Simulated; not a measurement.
# Tl on the B site in BN: how the atoms around it move

Tl on the B site in BN, a crystal with space group P6₃mc: charge state +1, in a supercell of 128 atoms whose total spin moment was set to 3 μB. The atoms were relaxed with r²SCAN.

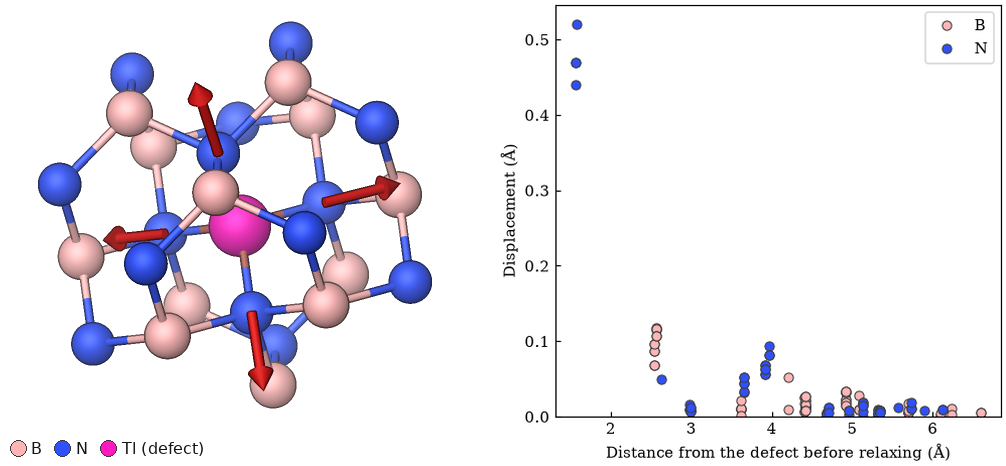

Left: the surroundings of the defect before relaxing, with arrows 3 times as long as the displacements. Right: how far each other atom moves.

The nearest neighbours of the Tl atom are four N. Their distance from it grows from 1.56 to 2.04 Å on average. They don't all do so alike: afterwards they lie between 2.01 and 2.07 Å away. The largest displacement of another atom is 0.52 Å; beyond 4.9 Å, half the shortest distance between a defect and its periodic image, no atom moves by more than 0.04 Å.

Run time: 9.7 min on 4 threads of Intel Xeon Platinum 8259CL at 2.50GHz (Skylake/Cascade Lake), shared host (relaxation of atoms, r2SCAN, spin-polarised, TlB63N64, 128 atoms, charge +1, k-mesh 1×1×1, cutoff 500 eV).
